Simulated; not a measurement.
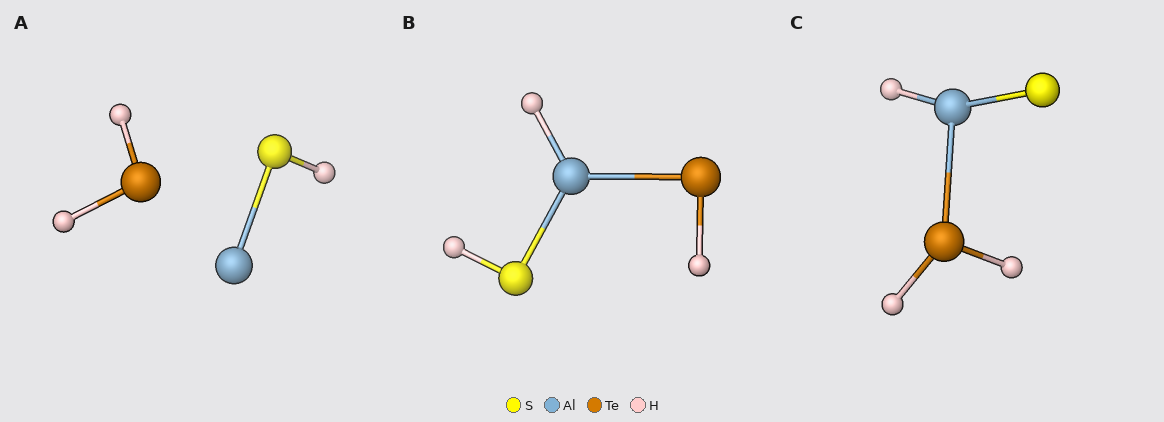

3 stationary structures of one formula. Geometries: PBE0-D4/def2-TZVP. Electronic energies: PBE0-D4/def2-TZVP, without zero-point energy. No frequency run is at hand to confirm each as a minimum.

### Which structure is the most stable?

B is lowest (Cs); C lies 162.4 kJ/mol above it (C1), A lies 172.5 kJ/mol above it (C1).

Cost: 3 timed runs behind this (inputs of 6 atoms) took 24 to 37 s of wall time each, on 2 threads of Arm Neoverse V1. The hosts were shared with other jobs. The program was a development build.
